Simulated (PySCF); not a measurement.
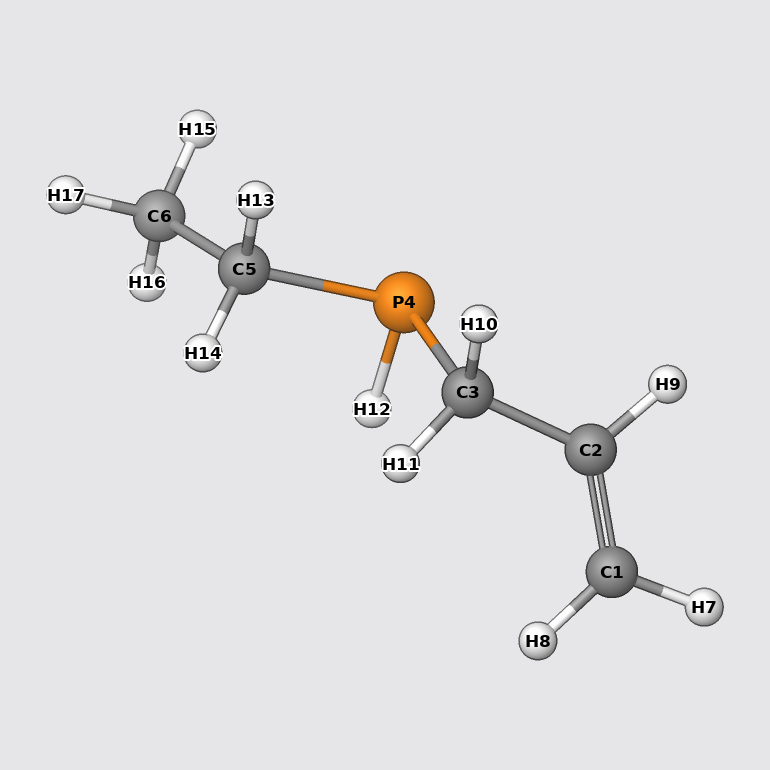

Computed geometry: PBE0-D3(BJ)/def2-SVP optimisation. No frequency run is at hand to confirm it as a minimum. Method: B3LYP/pcJ-1 indirect spin-spin coupling, non-relativistic, gas phase (PySCF 2.14.0). Isotopes: 13C, 1H, 31P.

Give the spin–spin coupling constants of these pairs, with the number of bonds between them: C3/P4, P4/C5, P4/H12, C2/P4, P4/H11, P4/H10, P4/C6, P4/H14, P4/H13, P4/H16, P4/H17, P4/H9.

| pair | bonds apart | J (Hz) |
| --- | --- | --- |
| C3, P4 | 1 | −21.1 |
| P4, C5 | 1 | −22.5 |
| P4, H12 | 1 | 168.9 |
| C2, P4 | 2 | 10.1 |
| P4, H11 | 2 | −1.3 |
| P4, H10 | 2 | 7.2 |
| P4, C6 | 2 | 17.3 |
| P4, H14 | 2 | −2.2 |
| P4, H13 | 2 | 17.7 |
| P4, H16 | 3 | 7.8 |
| P4, H17 | 3 | 39.3 |
| P4, H9 | 3 | 6.0 |

Cost: the B3LYP/pcJ-1 indirect spin-spin coupling run behind this (17 atoms in its input) took 31 s (wall time) on one thread of AMD EPYC 9R45, with a peak memory of 1.2 GiB. The host was shared, so the time is rough.
